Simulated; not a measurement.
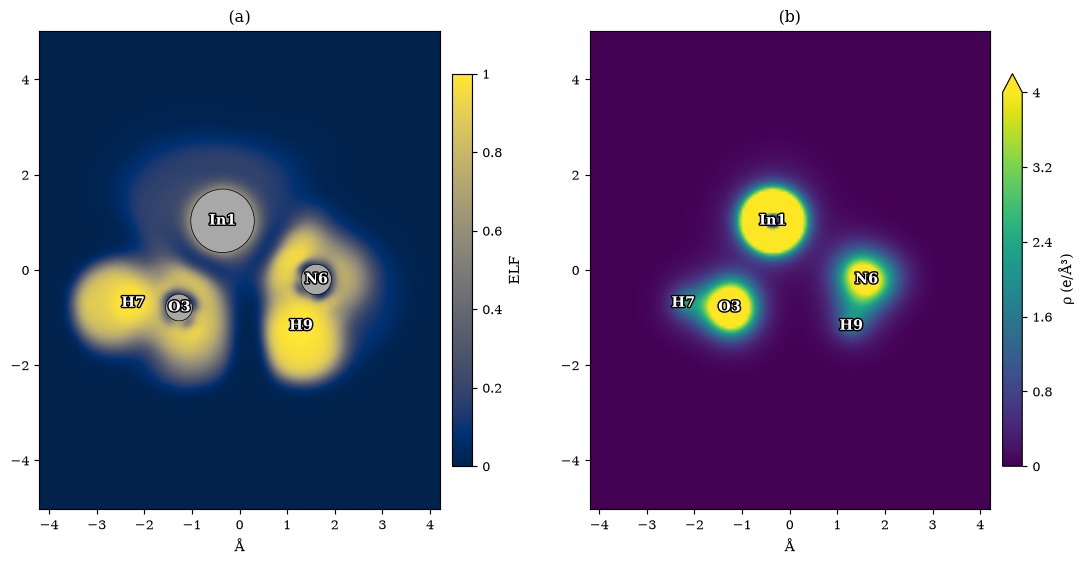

Figure. ClH$_{5}$InNO$_{2}$. (a) electron localisation function; (b) electron density on the plane of atoms In1, O3 and H7. Grey discs cover the atomic cores in the ELF map.

Core potentials replace the inner electrons of In.

Theory: RKS PBE-D4/def2-SVP.

The calculation's input:

```
crystal:
  periodic: [false, false, false]
  atoms:
    - { symbol: In, position_ang: [0.18046, 0.720928, -0.300263] }
    - { symbol: Cl, position_ang: [0.751287, -2.936752, 0.186993] }
    - { symbol: O, position_ang: [-0.03006, 0.988752, -2.289258] }
    - { symbol: O, position_ang: [1.912283, 1.348724, 0.535901] }
    - { symbol: H, position_ang: [-0.349234, -2.29178, 0.534736] }
    - { symbol: "N", position_ang: [-1.412116, -0.249834, 0.701814] }
    - { symbol: H, position_ang: [0.810218, 1.346191, -2.638166] }
    - { symbol: H, position_ang: [1.976215, 1.017211, 1.453185] }
    - { symbol: H, position_ang: [-2.286436, -0.099906, 0.177511] }
    - { symbol: H, position_ang: [-1.552517, 0.156467, 1.637548] }
basis:
  gaussian: { orbitals: def2-SVP }
hamiltonian:
  xc: pbe
  dispersion: d4
relax:
  f_tol: 0.03
  max_steps: 50
output:
  orbitals: {}
```

Command:

```sh
dft run input.yaml --threads 2 --pin off --max-ram 3072MiB --backend cpu --events-out ev --progress --plain --runs-dir out
```

The fields are those of the run's last geometry, not of the input's.

Describe what can be read from this map.

Atoms in the plane: In, O, N and H.
In–O (2.04 Å): ρ at the midpoint is about 0.65 e/Å³; the ELF peaks at about 0.85 in the valence shell of O, 0.6 Å from its nucleus, and drops to about 0.15 between the two atoms.
In–N (2.32 Å): ρ at the midpoint is about 0.39 e/Å³; the ELF peaks at about 0.95 in the valence shell of N, 0.7 Å from its nucleus, and drops to about 0.10 between the two atoms.
O–H (0.98 Å): ρ at the midpoint is about 3.5 e/Å³; the ELF climbs to about 1 towards the hydrogen, as it does in any bond to H: an ordinary covalent bond to hydrogen.
N–H (1.03 Å): ρ at the midpoint is about 2.8 e/Å³; the ELF climbs to about 1 towards the hydrogen (a covalent bond by its length).
The ELF also peaks beside O3, away from the bonds: lone-pair regions.

Cost: the PBE-D4/def2-SVP relaxation behind this (10 atoms in its input) took 26 s on 2 threads of Intel Xeon 6975P-C (Granite Rapids), with a peak memory of 0.17 GiB. The host was shared, so the time is rough. The program was a development build.
